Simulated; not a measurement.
# BeBrF: what a guessed cell relaxes into, part 2 of 4

Aim: relax a trial structure of BeBrF and see where it ends.

DFT PBE, scalar-relativistic, plane waves, PAW.

## 3. Rough relaxation on the coarse mesh

The input, input.yaml:

```yaml
crystal:
  lattice:
    - [3.94841972, 0.0, 0.0]
    - [0.0, 3.94841972, 0.0]
    - [0.0, 0.0, 6.21818786]
  atoms:
    - { symbol: Be, position: [0.0, 0.0, 0.0] }
    - { symbol: Be, position: [0.5, 0.5, 0.0] }
    - { symbol: Br, position: [0.5, 0.0, 0.25] }
    - { symbol: Br, position: [0.0, 0.5, 0.75] }
    - { symbol: F, position: [0.5, 0.0, 0.66500002] }
    - { symbol: F, position: [0.0, 0.5, 0.33499998] }
basis:
  ecutwfc: 420
kpoints:
  mp_grid: { grid: [4, 4, 4] }
hamiltonian:
  xc: pbe
scf:
  occupations: { method: gaussian, width: 0.1 }
  lower_state_search: "off"
output:
  forces: true
  stress: true
  eigenvalues: true
relax:
  adjacent_minimum: "off"
  f_tol: 0.04
  max_steps: 70
  cell: { stress_tol: 0.4 }
```

Command:

```sh
> dft run input.yaml --threads 1 --pin off --max-ram 2048MiB --backend cpu --events-out ev --progress --plain --runs-dir out
```

What it wrote:

```text
Warning: RAYON_NUM_THREADS=1 ignored (pool sized by the plan → 1); use --threads N
Engine: dft, aarch64-unknown-linux-gnu
Pseudopotentials: kind: paw
Pseudopotential: Be, paw, valence charge 2, recommended cutoff 420 eV (normal), Be.paw
Pseudopotential: Br, paw, valence charge 7, recommended cutoff 420 eV (normal), Br.paw
Pseudopotential: F, paw, valence charge 7, recommended cutoff 420 eV (normal), F.paw
Functional definition: PBE
  parameter kappa = 0.804
  parameter beta = 0.06672455060314922
  exchange = pbe_x(kappa = kappa, mu = beta*pi^2/3)
  correlation = pbe_c(beta = beta)
Crystal: 6 atoms, lattice volume = 96.942 Å³
Basis set: ecut = 420 eV, 1909 PW (Γ), exchange–correlation on 54×54×90 points (8 copies of the dense FFT grid, shifted against one another)
Bands: 22, of which v1, the nominal top of the filled ones, is band 16 counted from 1 (15 counted from 0)
Symmetry: 16 space group operations
Space group: P4/nmm (ITA 129), of the structure as read, at distance tolerance 4.6e-5 Å
k-points: 18 of 64
Non-local potential: Be, projectors of the file, l = 0: 2, l = 1: 2, l = 2: 1
Non-local potential: Br, projectors of the file, l = 0: 2, l = 1: 2, l = 2: 2
Non-local potential: F, projectors of the file, l = 0: 2, l = 1: 2, l = 2: 1
PAW form: soft (Blöchl's): semilocal exchange-correlation on the pseudo side does not see the compensation charge
PAW one-centre angular grid: Be, 110 points (default); XC on 64 Gauss nodes
PAW one-centre angular grid: Br, 110 points (default); XC on 64 Gauss nodes
PAW one-centre angular grid: F, 110 points (default); XC on 64 Gauss nodes
Initial density: superposition of atomic densities (neutral atoms: chi_scale 0, normalization atom), corrected by the library's trained network
Initial wavefunctions: pseudopotential atomic-orbital guess
Functional: x = pbe(κ = 0.804, μ = 0.2195149727645171), c = pbe(β = 0.06672455060314922)
SCF iter   1: F=—  HF=-7366.691600 eV  |F-HF|=—  |Δ(HF+E_count)|=         —  Δρ=5.85e-3  dr2=6.69e-2  ethr=1.77e-3  ⟨swp⟩=8.4  Hψ=2232  notcnv=0
preconditioner: auto → Resta (q_TF=auto, 2.268 Å⁻¹)  ε∞=5.0  [insulator: Δε(μ)=2.429 eV  Ē_g=10.627 eV  σ=0.100 eV  W_gap=1.00  n_scr=20 (ndim 8)  ℏωp=21.3 eV  f_vac=0.019  D(μ)=0.00/eV (n_scr^D=0)  ε∞_Penn≈5.0]
SCF iter   2: F=—  HF=-7366.681326 eV  |F-HF|=—  |Δ(HF+E_count)|=   1.03e-2  Δρ=3.81e-3  dr2=9.07e-3  ethr=2.09e-4  ⟨swp⟩=2.1  Hψ=692  notcnv=0  defer=7
SCF iter   3: F=—  HF=-7366.679670 eV  |F-HF|=—  |Δ(HF+E_count)|=   1.66e-3  Δρ=1.14e-3  dr2=2.90e-3  ethr=2.83e-5  ⟨swp⟩=2.1  Hψ=629  notcnv=0  defer=7
SCF iter   4: F=—  HF=-7366.679354 eV  |F-HF|=—  |Δ(HF+E_count)|=   3.16e-4  Δρ=5.59e-4  dr2=8.48e-4  ethr=9.05e-6  ⟨swp⟩=1.7  Hψ=466  notcnv=0  defer=7
SCF iter   5: F=—  HF=-7366.679255 eV  |F-HF|=—  |Δ(HF+E_count)|=   9.85e-5  Δρ=1.42e-4  dr2=5.15e-5  ethr=2.65e-6  ⟨swp⟩=2.8  Hψ=608  notcnv=0  defer=7
SCF iter   6: F=—  HF=-7366.679259 eV  |F-HF|=—  |Δ(HF+E_count)|=   3.69e-6  Δρ=2.63e-5  dr2=1.56e-6  ethr=1.61e-7  ⟨swp⟩=2.6  Hψ=654  notcnv=0  defer=7
SCF iter   7: F=-7366.679260 eV  HF=-7366.679260 eV  |F-HF|=1.46e-7  |Δ(HF+E_count)|=   9.33e-7  Δρ=5.65e-6  dr2=4.16e-8  ethr=3.13e-10  ⟨swp⟩=9.1  Hψ=2366  notcnv=0
SCF 1 converged in 7 iterations: F = -7366.679260 eV  dr2 = 4.16e-8
relax step   1: F+E_penalty+E_count = -7366.67926003 eV  Δ(F+E_penalty+E_count) = +0.000e0 eV  max|allowed force component| = 2.902e0 eV/Å  Δτ_max = 0.0000 Å  P = -9.484 GPa  Ω = 96.942 Å³  (7 SCF iters, dr2 threshold 1.00e-7 eV, accepted)
Crystal: 6 atoms, lattice volume = 91.583 Å³
Basis set: ecut = 420 eV, 1803 PW (Γ), exchange–correlation on 54×54×90 points (8 copies of the dense FFT grid, shifted against one another)
Initial density: handed on by an earlier stage of this run
Initial wavefunctions: those handed on with the density
iter 1 solved again at ethr=3.00e-4 eV; its pass at ethr=3.10e-3 eV (dr2=9.60e-2 eV) is discarded
SCF iter   1: F=—  HF=-7368.025175 eV  |F-HF|=—  |Δ(HF+E_count)|=         —  Δρ=1.23e-2  dr2=9.94e-2  ethr=3.00e-4  ⟨swp⟩=1.2  Hψ=2690  notcnv=0
preconditioner: auto → Resta (q_TF=auto, 2.290 Å⁻¹)  ε∞=4.7  [insulator: Δε(μ)=2.422 eV  Ē_g=11.371 eV  σ=0.100 eV  W_gap=1.00  n_scr=20 (ndim 8)  ℏωp=21.9 eV  f_vac=0.034  D(μ)=0.00/eV (n_scr^D=0)  ε∞_Penn≈4.7]
SCF iter   2: F=—  HF=-7368.009568 eV  |F-HF|=—  |Δ(HF+E_count)|=   1.56e-2  Δρ=6.51e-3  dr2=2.57e-2  ethr=3.00e-4  ⟨swp⟩=1.0  Hψ=396  notcnv=0
SCF iter   3: F=—  HF=-7368.006718 eV  |F-HF|=—  |Δ(HF+E_count)|=   2.85e-3  Δρ=2.66e-3  dr2=4.68e-3  ethr=8.03e-5  ⟨swp⟩=2.9  Hψ=713  notcnv=0
SCF iter   4: F=—  HF=-7368.006029 eV  |F-HF|=—  |Δ(HF+E_count)|=   6.89e-4  Δρ=9.22e-4  dr2=6.76e-4  ethr=1.46e-5  ⟨swp⟩=2.0  Hψ=684  notcnv=0
SCF iter   5: F=—  HF=-7368.006027 eV  |F-HF|=—  |Δ(HF+E_count)|=   2.77e-6  Δρ=2.39e-4  dr2=5.70e-5  ethr=2.11e-6  ⟨swp⟩=2.0  Hψ=482  notcnv=0
SCF iter   6: F=—  HF=-7368.006041 eV  |F-HF|=—  |Δ(HF+E_count)|=   1.46e-5  Δρ=3.46e-5  dr2=1.21e-6  ethr=1.78e-7  ⟨swp⟩=2.6  Hψ=695  notcnv=0
SCF iter   7: F=-7368.006043 eV  HF=-7368.006043 eV  |F-HF|=6.60e-8  |Δ(HF+E_count)|=   1.95e-6  Δρ=5.03e-6  dr2=2.79e-8  ethr=1.87e-9  ⟨swp⟩=7.0  Hψ=2019  notcnv=0
SCF 2 converged in 7 iterations: F = -7368.006043 eV  dr2 = 2.79e-8
relax step   2: F+E_penalty+E_count = -7368.00604321 eV  Δ(F+E_penalty+E_count) = -1.327e0 eV  max|allowed force component| = 1.180e0 eV/Å  Δτ_max = 0.1950 Å  P = -4.428 GPa  Ω = 91.583 Å³  energy of the carried Pulay correction = +8.979e-3 eV  (7 SCF iters, dr2 threshold 6.00e-7 eV, accepted)
Crystal: 6 atoms, lattice volume = 88.016 Å³
Basis set: ecut = 420 eV, 1771 PW (Γ), exchange–correlation on 54×54×90 points (8 copies of the dense FFT grid, shifted against one another)
iter 1 solved again at ethr=2.30e-4 eV; its pass at ethr=3.10e-3 eV (dr2=7.35e-2 eV) is discarded
SCF iter   1: F=—  HF=-7368.493585 eV  |F-HF|=—  |Δ(HF+E_count)|=         —  Δρ=1.36e-2  dr2=7.00e-2  ethr=2.30e-4  ⟨swp⟩=1.1  Hψ=2427  notcnv=0
preconditioner: auto → Resta (q_TF=auto, 2.305 Å⁻¹)  ε∞=4.4  [insulator: Δε(μ)=2.571 eV  Ē_g=12.079 eV  σ=0.100 eV  W_gap=1.00  n_scr=20 (ndim 8)  ℏωp=22.4 eV  f_vac=0.042  D(μ)=0.00/eV (n_scr^D=0)  ε∞_Penn≈4.4]
SCF iter   2: F=—  HF=-7368.484979 eV  |F-HF|=—  |Δ(HF+E_count)|=   8.61e-3  Δρ=7.31e-3  dr2=1.42e-2  ethr=2.19e-4  ⟨swp⟩=2.3  Hψ=604  notcnv=0
SCF iter   3: F=—  HF=-7368.485353 eV  |F-HF|=—  |Δ(HF+E_count)|=   3.74e-4  Δρ=2.94e-3  dr2=5.52e-3  ethr=4.44e-5  ⟨swp⟩=2.0  Hψ=684  notcnv=0
SCF iter   4: F=—  HF=-7368.484733 eV  |F-HF|=—  |Δ(HF+E_count)|=   6.20e-4  Δρ=5.65e-4  dr2=2.52e-4  ethr=1.72e-5  ⟨swp⟩=2.0  Hψ=504  notcnv=0
SCF iter   5: F=—  HF=-7368.484797 eV  |F-HF|=—  |Δ(HF+E_count)|=   6.32e-5  Δρ=1.25e-4  dr2=1.25e-5  ethr=7.86e-7  ⟨swp⟩=2.7  Hψ=762  notcnv=0
SCF iter   6: F=-7368.484815 eV  HF=-7368.484814 eV  |F-HF|=1.27e-6  |Δ(HF+E_count)|=   1.71e-5  Δρ=2.05e-5  dr2=4.95e-7  ethr=1.87e-9  ⟨swp⟩=6.7  Hψ=2357  notcnv=0
the search or the solves at the SCF's close seem to have found levels that the self-consistency loop had missed (the run counts 2). By its estimate they hold under 1e-12 electrons; where the run keeps them, the occupations were computed again with them
SCF 3 converged in 6 iterations: F = -7368.484815 eV  dr2 = 4.95e-7
relax step   3: F+E_penalty+E_count = -7368.48481500 eV  Δ(F+E_penalty+E_count) = -4.788e-1 eV  max|allowed force component| = 7.389e-1 eV/Å  Δτ_max = 0.1951 Å  P = +1.014 GPa  Ω = 88.016 Å³  energy of the carried Pulay correction = +1.524e-2 eV  (6 SCF iters, dr2 threshold 6.00e-7 eV, accepted)
[... from here on, the SCF cycles and remarks between the steps are left out ...]
relax step   4: F+E_penalty+E_count = -7368.68905422 eV  Δ(F+E_penalty+E_count) = -2.042e-1 eV  max|allowed force component| = 4.670e-1 eV/Å  Δτ_max = 0.1966 Å  P = +1.725 GPa  Ω = 90.384 Å³  energy of the carried Pulay correction = +1.106e-2 eV  (6 SCF iters, dr2 threshold 6.00e-7 eV, accepted)
relax step   5: F+E_penalty+E_count = -7368.81556677 eV  Δ(F+E_penalty+E_count) = -1.265e-1 eV  max|allowed force component| = 4.455e-1 eV/Å  Δτ_max = 0.1949 Å  P = +0.957 GPa  Ω = 94.752 Å³  energy of the carried Pulay correction = +3.608e-3 eV  (7 SCF iters, dr2 threshold 6.00e-7 eV, accepted)
relax step   6: F+E_penalty+E_count = -7368.93550573 eV  Δ(F+E_penalty+E_count) = -1.199e-1 eV  max|allowed force component| = 3.097e-1 eV/Å  Δτ_max = 0.1952 Å  P = +0.465 GPa  Ω = 97.986 Å³  energy of the carried Pulay correction = -1.693e-3 eV  (7 SCF iters, dr2 threshold 6.00e-7 eV, accepted)
relax step   7: F+E_penalty+E_count = -7369.11928271 eV  Δ(F+E_penalty+E_count) = -1.838e-1 eV  max|allowed force component| = 6.726e-1 eV/Å  Δτ_max = 0.1955 Å  P = -0.085 GPa  Ω = 99.525 Å³  energy of the carried Pulay correction = -4.154e-3 eV  (7 SCF iters, dr2 threshold 6.00e-7 eV, accepted)
relax step   8: F+E_penalty+E_count = -7369.46378876 eV  Δ(F+E_penalty+E_count) = -3.445e-1 eV  max|allowed force component| = 7.965e-1 eV/Å  Δτ_max = 0.1983 Å  P = -1.070 GPa  Ω = 99.422 Å³  energy of the carried Pulay correction = -3.990e-3 eV  (8 SCF iters, dr2 threshold 6.00e-7 eV, accepted)
relax step   9: F+E_penalty+E_count = -7369.84547473 eV  Δ(F+E_penalty+E_count) = -3.817e-1 eV  max|allowed force component| = 5.306e-1 eV/Å  Δτ_max = 0.1952 Å  P = -1.679 GPa  Ω = 97.331 Å³  energy of the carried Pulay correction = -6.329e-4 eV  (9 SCF iters, dr2 threshold 6.00e-7 eV, accepted)
relax step  10: F+E_penalty+E_count = -7369.88768008 eV  Δ(F+E_penalty+E_count) = -4.221e-2 eV  max|allowed force component| = 1.012e0 eV/Å  Δτ_max = 0.1432 Å  P = -0.179 GPa  Ω = 89.624 Å³  energy of the carried Pulay correction = +1.239e-2 eV  (7 SCF iters, dr2 threshold 6.00e-7 eV, accepted)
relax step  11: F+E_penalty+E_count = -7369.92223804 eV  Δ(F+E_penalty+E_count) = -3.456e-2 eV  max|allowed force component| = 8.239e-1 eV/Å  Δτ_max = 0.1919 Å  P = +0.981 GPa  Ω = 92.304 Å³  energy of the carried Pulay correction = +7.742e-3 eV  (7 SCF iters, dr2 threshold 6.00e-7 eV, accepted)
relax step  12: F+E_penalty+E_count = -7370.02231493 eV  Δ(F+E_penalty+E_count) = -1.001e-1 eV  max|allowed force component| = 1.154e-1 eV/Å  Δτ_max = 0.1334 Å  P = +1.207 GPa  Ω = 90.743 Å³  energy of the carried Pulay correction = +1.043e-2 eV  (7 SCF iters, dr2 threshold 6.00e-7 eV, accepted)
relax step  13: F+E_penalty+E_count = -7370.02919942 eV  Δ(F+E_penalty+E_count) = -6.884e-3 eV  max|allowed force component| = 1.030e-2 eV/Å  Δτ_max = 0.0225 Å  P = -0.011 GPa  Ω = 93.133 Å³  energy of the carried Pulay correction = +6.329e-3 eV  (6 SCF iters, dr2 threshold 6.00e-7 eV, accepted)
relax step  14: F+E_penalty+E_count = -7370.06739746 eV  Δ(F+E_penalty+E_count) = -3.820e-2 eV  max|allowed force component| = 1.225e-2 eV/Å  Δτ_max = 0.0000 Å  P = +0.495 GPa  Ω = 93.133 Å³  stress off target by 1.59e0 GPa  SCF on the basis re-selected at this cell (its energy is not comparable with the rows above)  (7 SCF iters)
relax step  15: F+E_penalty+E_count = -7370.08410274 eV  Δ(F+E_penalty+E_count) = -1.671e-2 eV  max|allowed force component| = 3.416e-2 eV/Å  Δτ_max = 0.0700 Å  P = +0.090 GPa  Ω = 96.943 Å³  energy of the carried Pulay correction = -7.117e-3 eV  (8 SCF iters, dr2 threshold 6.00e-7 eV, accepted)
relax step  16: F+E_penalty+E_count = -7370.08384410 eV  Δ(F+E_penalty+E_count) = +2.586e-4 eV  max|allowed force component| = 2.499e-3 eV/Å  Δτ_max = 0.0140 Å  P = -0.010 GPa  Ω = 97.831 Å³  energy of the carried Pulay correction = -8.851e-3 eV  (5 SCF iters, dr2 threshold 4.74e-7 eV, accepted)
relax step  17: F+E_penalty+E_count = -7370.10157137 eV  Δ(F+E_penalty+E_count) = -1.773e-2 eV  max|allowed force component| = 3.670e-3 eV/Å  Δτ_max = 0.0000 Å  P = +0.293 GPa  Ω = 97.831 Å³  stress off target by 5.97e-1 GPa  SCF on the basis re-selected at this cell (its energy is not comparable with the rows above)  (7 SCF iters)
relax step  18: F+E_penalty+E_count = -7370.10254483 eV  Δ(F+E_penalty+E_count) = -9.735e-4 eV  max|allowed force component| = 2.790e-2 eV/Å  Δτ_max = 0.0319 Å  P = +0.124 GPa  Ω = 99.879 Å³  energy of the carried Pulay correction = -3.950e-3 eV  (7 SCF iters, dr2 threshold 6.00e-7 eV, accepted)
relax step  19: F+E_penalty+E_count = -7370.10089545 eV  Δ(F+E_penalty+E_count) = +1.649e-3 eV  max|allowed force component| = 4.256e-2 eV/Å  Δτ_max = 0.0195 Å  P = +0.030 GPa  Ω = 101.064 Å³  energy of the carried Pulay correction = -6.681e-3 eV  (6 SCF iters, dr2 threshold 4.46e-7 eV, accepted)
relax step  20: F+E_penalty+E_count = -7370.10029739 eV  Δ(F+E_penalty+E_count) = +5.981e-4 eV  max|allowed force component| = 2.199e-4 eV/Å  Δτ_max = 0.0059 Å  P = -0.008 GPa  Ω = 101.485 Å³  energy of the carried Pulay correction = -7.588e-3 eV  (5 SCF iters, dr2 threshold 1.13e-7 eV, accepted)
Basis set: ecut = 420 eV, 1961 PW (Γ), exchange–correlation on 50×50×108 points (8 copies of the dense FFT grid, shifted against one another)
iter 1 solved again at ethr=3.05e-5 eV; its pass at ethr=3.10e-3 eV (dr2=9.76e-3 eV) is discarded
SCF iter   1: F=—  HF=-7370.110073 eV  |F-HF|=—  |Δ(HF+E_count)|=         —  Δρ=4.08e-4  dr2=2.51e-5  ethr=3.05e-5  ⟨swp⟩=2.4  Hψ=3240  notcnv=0
eigensolver tolerance schedule: the retry pair's looser diagonalisation over-reported the residual by 388.56 of it (diagonalisation noise at an unbounded share of the residual, at the tolerance the schedule requests for it); recorded, not acted on — ethr = c·dr2/N_el stays at c = 1.0e-1
preconditioner: auto → none  [insulator: Δε(μ)=2.984 eV  Ē_g=11.423 eV  σ=0.100 eV  W_gap=1.00  n_scr=16 (ndim 8)  ℏωp=19.5 eV  f_vac=0.123  D(μ)=0.00/eV (n_scr^D=0)  ε∞_Penn≈3.9]
SCF iter   2: F=—  HF=-7370.110184 eV  |F-HF|=—  |Δ(HF+E_count)|=   1.11e-4  Δρ=1.85e-4  dr2=1.15e-5  ethr=7.83e-8  ⟨swp⟩=3.3  Hψ=869  notcnv=0
SCF iter   3: F=—  HF=-7370.110209 eV  |F-HF|=—  |Δ(HF+E_count)|=   2.48e-5  Δρ=1.16e-4  dr2=6.53e-6  ethr=3.61e-8  ⟨swp⟩=2.0  Hψ=612  notcnv=0
SCF iter   4: F=—  HF=-7370.110219 eV  |F-HF|=—  |Δ(HF+E_count)|=   9.85e-6  Δρ=2.42e-5  dr2=1.59e-6  ethr=2.04e-8  ⟨swp⟩=2.3  Hψ=633  notcnv=0
SCF iter   5: F=—  HF=-7370.110220 eV  |F-HF|=—  |Δ(HF+E_count)|=   1.58e-6  Δρ=6.62e-6  dr2=1.94e-8  ethr=4.98e-9  ⟨swp⟩=2.2  Hψ=512  notcnv=0
SCF iter   6: F=-7370.110220 eV  HF=-7370.110220 eV  |F-HF|=4.01e-9  |Δ(HF+E_count)|=   4.14e-8  Δρ=2.67e-6  dr2=2.10e-9  ethr=1.20e-11  ⟨swp⟩=7.6  Hψ=2088  notcnv=0
SCF 21 converged in 6 iterations: F = -7370.110220 eV  dr2 = 2.10e-9
relax step  21: F+E_penalty+E_count = -7370.11022018 eV  Δ(F+E_penalty+E_count) = -9.923e-3 eV  max|allowed force component| = 7.904e-4 eV/Å  Δτ_max = 0.0000 Å  P = +0.063 GPa  Ω = 101.485 Å³  stress off target by 2.35e-1 GPa  SCF on the basis re-selected at this cell (its energy is not comparable with the rows above)  (6 SCF iters)
basis re-selected at this cell: Δ(F+E_penalty+E_count) = -9.923e-3 eV, ΔP = +0.071 GPa vs the last step (what re-selecting the basis moved, of the pressure what is left beyond the Pulay correction that the steps carried, after the strain that the cell walked since its last selection, with what the two solves' SCF thresholds leave and, on support functions, any second-order correction that the steps lacked; it is no measure of the basis error at this ecutwfc). The dense FFT grid was sized anew with the basis: this SCF ran on 25×25×54 points, the steps before it on 25×25×50, so part of this shift can come from that change (see relax.cell in the input reference). This SCF's stress stands 2.35e-1 GPa from its target on what of the cell is left free (relax.cell.stress_tol is 4.00e-1 GPa) and its largest allowed force component is 7.90e-4 eV/Å (relax.f_tol is 4.00e-2 eV/Å): within both
SCF converged after 6 iterations
Free energy (F): -7370.110220 eV
Harris-Foulkes:  -7370.110220 eV  (|F-HF|=4.01e-9)
Internal energy: -7370.110220 eV  (E = F + TS)
E sigma→0 (E₀):  -7370.110220 eV
Fermi energy:    4.652517 eV
--- Per-component energies (eV) ---
  E_band       = -156.645539
  E_kinetic    = 715.513293
  E_local      = -2545.405096  (includes V_loc(G=0)·N_el)
  E_nonlocal   = 294.093048
  E_hartree    = 993.252192
  E_xc         = -725.448142
  E_vxc        = -450.128249  (∫ρ·V_xc dr)
  E_paw        = -5012.374735  (= ΣΔE_a)
  E_vpaw       = -157.228298  (= ΣTr[D̂ρ^β])
  E_aug_tail   = 0.004122  (compensation charges beyond the density's cutoff)
  E_ewald      = -1089.744903
  E_smearing   = -0.000000  (= −TS)
  E_closure    = 0.000000  (closes the sum)
  Σ components = -7370.110220   (vs F -7370.110220, Δ=0.00e0)
--- Forces (eV/Å), atoms counted from 1 ---
  atom   1  Be     0.00000000     0.00000000    -0.00000000
  atom   2  Be     0.00000000     0.00000000     0.00000000
  atom   3  Br     0.00000000     0.00000000     0.00079040
  atom   4  Br     0.00000000     0.00000000    -0.00079040
  atom   5  F      0.00000000     0.00000000     0.00027314
  atom   6  F      0.00000000     0.00000000    -0.00027314
  max |Σ_I F_I| component: 1.05e-17 eV/Å
--- Stress (GPa, compression-positive) ---
       -0.022271       0.000000       0.000000
        0.000000      -0.022271       0.000000
        0.000000       0.000000       0.234546
  P = ⅓ Tr σ = 0.0633 GPa (0.633 kbar)
--- Band table (eV; the first three rows and the last of 18) ---
  k-point 0: bands = ["-22.4609", "-21.8234", "-10.4939", "-10.3558", "-5.4477", "-5.4477", "-3.5203", "-3.5203", "-3.4967", "-3.1230", "0.6203", "1.9418", "2.9235", "2.9235", "3.0661", "3.0661", "6.1436", "7.2453", "8.2452", "9.4139", "10.2003", "10.2003"]
  k-point 1: bands = ["-22.4609", "-21.8234", "-10.5317", "-10.3153", "-5.4477", "-5.4477", "-3.5205", "-3.5205", "-3.4861", "-3.1481", "0.7677", "1.7106", "2.8710", "2.8710", "3.1210", "3.1210", "6.4764", "7.2529", "8.2292", "8.9991", "10.2319", "10.2319"]
  k-point 2: bands = ["-22.4608", "-21.8234", "-10.5588", "-10.2857", "-5.4477", "-5.4477", "-3.5205", "-3.5205", "-3.4737", "-3.1744", "1.0453", "1.3575", "2.8355", "2.8355", "3.1590", "3.1590", "6.9082", "7.2608", "8.2132", "8.5052", "10.2656", "10.2656"]
  k-point 17: bands = ["-22.1319", "-22.1319", "-9.8846", "-9.8846", "-5.9204", "-5.9204", "-3.6547", "-3.6547", "-3.3105", "-3.3105", "1.0584", "1.0584", "1.6217", "1.6217", "2.0413", "2.0413", "8.2560", "8.2560", "9.1464", "9.1464", "9.1895", "9.1895"]
--- Relaxed structure (18 steps of the walk, 18 accepted, 3 SCFs on fresh bases) ---
  F+E_penalty+E_count = -7370.11022018 eV   max|allowed force component| = 7.904e-4 eV/Å   (the final SCF, on the basis selected at the relaxed cell)
  cell:  # Å, volume = 101.4847 Å³
    - [3.6487427835704502, 2.0692056546224087e-34, 0.0]
    - [-4.5522524401693e-34, 3.6487427835704502, 0.0]
    - [0.0, 0.0, 7.622789495102601]
  atoms:
    - { symbol: Be, position: [4.462791454193808e-34, -1.420347180110078e-34, -5.579514530707043e-19] }
    - { symbol: Be, position: [0.49999999999999994, 0.49999999999999994, -5.579514530707042e-19] }
    - { symbol: Br, position: [0.49999999999999994, 3.0781499400985425e-35, 0.26802090991439237] }
    - { symbol: Br, position: [-8.133548273597671e-34, 0.49999999999999994, 0.7319790900856076] }
    - { symbol: F, position: [0.49999999999999994, 9.661171231812288e-35, 0.9226669417183807] }
    - { symbol: F, position: [3.9488203996526254e-34, 0.49999999999999994, 0.07733305828161954] }
```

Run time: 66 s. Hardware: 1 thread of Arm Neoverse V1, shared host; peak memory 0.35 GiB.

Relaxation path:

| step | energy from step 1 (eV/cell) | largest force component (eV/Å) | pressure (GPa) | volume (Å³) |
| --- | --- | --- | --- | --- |
| 1 | 0.0000 | 2.9017 | -9.48 | 96.94 |
| 2 | -1.3268 | 1.1803 | -4.43 | 91.58 |
| 3 | -1.8056 | 0.7389 | 1.01 | 88.02 |
| 4 | -2.0098 | 0.4670 | 1.72 | 90.38 |
| 5 | -2.1363 | 0.4455 | 0.96 | 94.75 |
| 6 | -2.2562 | 0.3097 | 0.47 | 97.99 |
| 7 | -2.4400 | 0.6726 | -0.09 | 99.53 |
| 8 | -2.7845 | 0.7965 | -1.07 | 99.42 |
| 9 | -3.1662 | 0.5306 | -1.68 | 97.33 |
| 10 | -3.2084 | 1.0118 | -0.18 | 89.62 |
| 11 | -3.2430 | 0.8239 | 0.98 | 92.30 |
| 12 | -3.3431 | 0.1154 | 1.21 | 90.74 |
| 13 | -3.3499 | 0.0103 | -0.01 | 93.13 |
| 14 | -3.3881 | 0.0122 | 0.49 | 93.13 |
| 15 | -3.4048 | 0.0342 | 0.09 | 96.94 |
| 16 | -3.4046 | 0.0025 | -0.01 | 97.83 |
| 17 | -3.4223 | 0.0037 | 0.29 | 97.83 |
| 18 | -3.4233 | 0.0279 | 0.12 | 99.88 |
| 19 | -3.4216 | 0.0426 | 0.03 | 101.06 |
| 20 | -3.4210 | 0.0002 | -0.01 | 101.48 |
| 21 | -3.4310 | 0.0008 | 0.06 | 101.48 |

Step 1 is the start. Steps 14, 17, 21 each repeat the geometry before them on a plane-wave basis chosen anew, so the energy can jump there without any move. The walk judges its steps with a correction for the finite basis (Pulay term) that this column leaves out, so accepted steps can climb here and lower ones be refused.

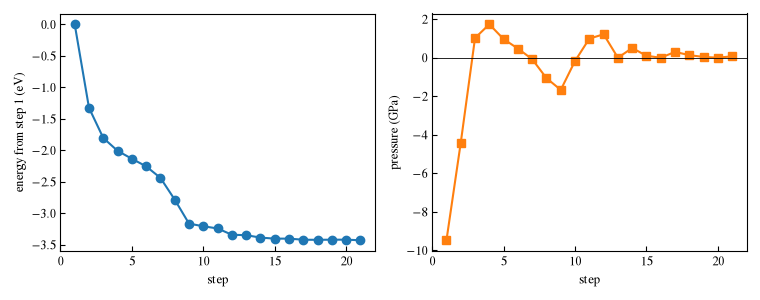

Energy and pressure along the relaxation.

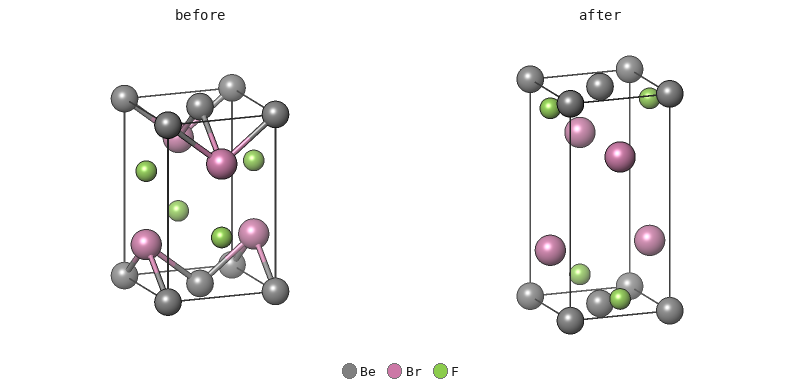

The structure before (left) and after (right) the relaxation, drawn at the same scale.

|  | before | after | change |
| --- | --- | --- | --- |
| a (Å) | 3.948 | 3.649 | -7.6 % |
| b (Å) | 3.948 | 3.649 | -7.6 % |
| c (Å) | 6.218 | 7.623 | +22.6 % |
| volume (Å³/atom) | 16.16 | 16.91 | +4.7 % |
| shortest distance (Å) | 2.513 | 1.917 | -23.7 % |
| space group (0.01 Å) | P4/nmm | P4/nmm | same |

Forces and stress were held to the start's 16 operations: a distortion of lower symmetry was not tested.

(Part 2 of 4 ends here.)
